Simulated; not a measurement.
# Work function of Cu(331)

A slab of Cu(331) between vacuum on both sides (PBE, 24 × 12 k-points in the plane). The curve is the electrostatic potential energy of an electron, averaged over planes parallel to the surface; zero is the Fermi level.

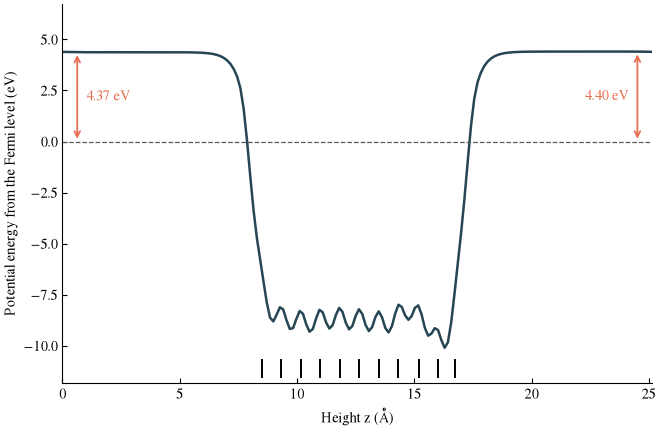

Away from the slab the potential is flat, and its height above the Fermi level is the work function: 4.40 eV on the upper face and 4.37 eV on the lower one. The difference of 0.03 eV is the step that the slab's dipole makes between its two sides. The ticks at the foot mark the 11 atomic layers, 8.2 Å from the first to the last. Near the lower face the layers keep the bulk's spacing, near the upper one they are relaxed. Near the atoms the curve depends on how their cores are smoothed; only its flat parts count here.

Values given without a source come from calculations.

The run (SCF and DOS, PBE, Cu, 11 atoms, k-mesh 24×12×1, cutoff 420 eV) took 3.9 min on 4 threads of Intel Xeon Platinum 8375C at 2.90GHz (Ice Lake), shared host.
